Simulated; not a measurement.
**Si$_{2}$H$_{6}$O (charge +1): single-point calculation**

- system: Si$_{2}$H$_{6}$O, charge +1, multiplicity 2
- method: UKS PBE0-D4/def2-SVP

Figures and captions count atoms from 1; the log counts them from 0 in places.

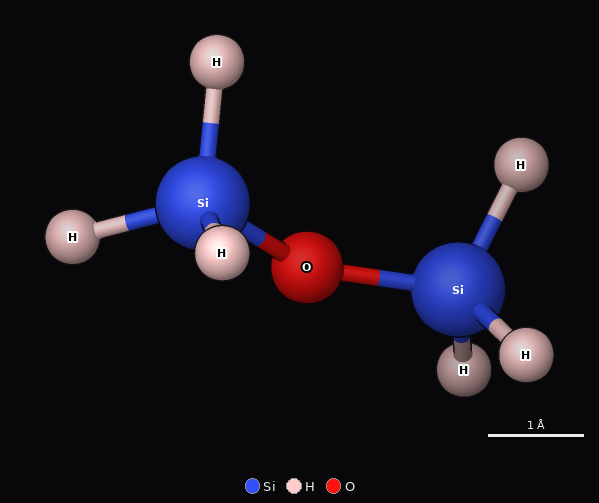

The input geometry (ball-and-stick view, seen at a tilt). Bond lengths as drawn: H–Si 1.49 Å and O–Si 1.66 Å.

**Input**
```yaml
crystal:
  periodic: [false, false, false]
  atoms:
    - { symbol: Si, position_ang: [-0.948031, -1.109713, 0.632133] }
    - { symbol: H, position_ang: [-1.140295, -0.572051, 2.013384] }
    - { symbol: H, position_ang: [-0.661794, -2.569813, 0.703265] }
    - { symbol: H, position_ang: [-2.201474, -0.88544, -0.150585] }
    - { symbol: O, position_ang: [0.331519, -0.359867, -0.10387] }
    - { symbol: Si, position_ang: [0.999462, 1.053923, -0.648172] }
    - { symbol: H, position_ang: [2.326216, 0.747053, -1.251865] }
    - { symbol: H, position_ang: [0.117014, 1.682227, -1.678001] }
    - { symbol: H, position_ang: [1.177373, 2.013691, 0.483701] }
magnetization:
  spin_polarized: true
  initial_magnetization: 1
total_charge: 1
basis:
  gaussian: { orbitals: def2-SVP }
hamiltonian:
  xc: pbe0
  dispersion: d4
output:
  forces: true
```

Run on 1 thread of Intel Xeon @ 2.50GHz (Skylake/Cascade Lake), 176 GiB of memory available, shared host.

Launched with:
```bash
dft run input.yaml --threads 1 --pin off --max-ram 2560MiB --backend cpu --events-out ev --progress --plain --runs-dir out
```

**Output**
```
Engine: dft, x86_64-unknown-linux-gnu
Functional definition: PBE0
  parameter a = 0.25
  parameter kappa = 0.804
  parameter beta = 0.06672455060314922
  exchange = (1 - a)*pbe_x(kappa = kappa, mu = beta*pi^2/3) + a*exact_x
  correlation = pbe_c(beta = beta)
764 factors; integrals over basis functions are off by at most 1.2e-3 eV
mean field evaluation 1: about -17864.6995 eV, gradient 5.2e1 eV
mean field evaluation 2: about -17818.4494 eV, gradient 1.1e2 eV
mean field evaluation 4: about -17875.1367 eV, gradient 3.9e0 eV
mean field evaluation 8: about -17875.2503 eV, gradient 6.2e-1 eV
mean field evaluation 16: about -17875.2523 eV, gradient 5.8e-3 eV
mean field evaluation 32: about -17875.2524 eV, gradient 7.3e-6 eV
mean field -17875.25235009 eV, -656.9034075845 hartree, gradient 7.3e-6 eV, S^2 0.759511; 5 other end points of the search recorded, 0 dependent functions left out
the calculation of the forces begins
reference -17875.25237570 eV, -656.9034085259 hartree; 21, 20 occupied and 59, 60 virtual orbitals, 764 factors
Total energy: -17875.36101020 eV, -656.9074007699 hartree
Atom 0 at    -0.948031    -1.109713     0.632133 Å, force    -0.383352    -2.167394     0.432610 eV/Å
Atom 1 at    -1.140295    -0.572051     2.013384 Å, force    -0.011985     0.537750     0.186825 eV/Å
Atom 2 at    -0.661794    -2.569813     0.703265 Å, force     0.066882     0.257803    -0.054003 eV/Å
Atom 3 at    -2.201474    -0.885440    -0.150585 Å, force    -0.197067     0.484130    -0.195841 eV/Å
Atom 4 at     0.331519    -0.359867    -0.103870 Å, force    -0.267294     0.312609     0.122177 eV/Å
Atom 5 at     0.999462     1.053923    -0.648172 Å, force     1.935130     0.398455    -1.062899 eV/Å
Atom 6 at     2.326216     0.747053    -1.251865 Å, force    -0.227292    -0.066767     0.133193 eV/Å
Atom 7 at     0.117014     1.682227    -1.678001 Å, force    -0.551105     0.091902     0.028631 eV/Å
Atom 8 at     1.177373     2.013691     0.483701 Å, force    -0.363917     0.151513     0.409306 eV/Å
Dipole moment:    -0.232819     0.258303     0.082495 e Å
```

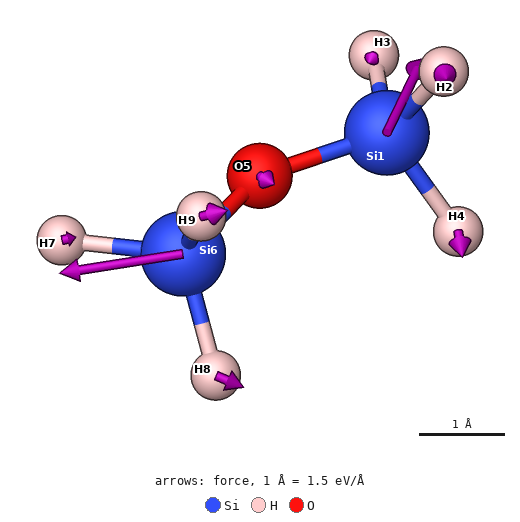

Forces on the atoms as pink arrows (ball-and-stick view, seen at a tilt; atoms are numbered from 1 in the order of the input). The largest act on Si1, Si6 (2.24 eV/Å). The geometry is not a stationary point of this energy.

**Results in brief**

| quantity | value |
| --- | --- |
| outcome | converged |
| total energy | −17875.3610 eV |
| mean-field energy | −17875.2524 eV |
| ⟨S²⟩ | 0.760 |
| largest force (length of the vector) | 2.243 eV/Å |
| wall time | 16 s |
| peak memory | 0.21 GiB |
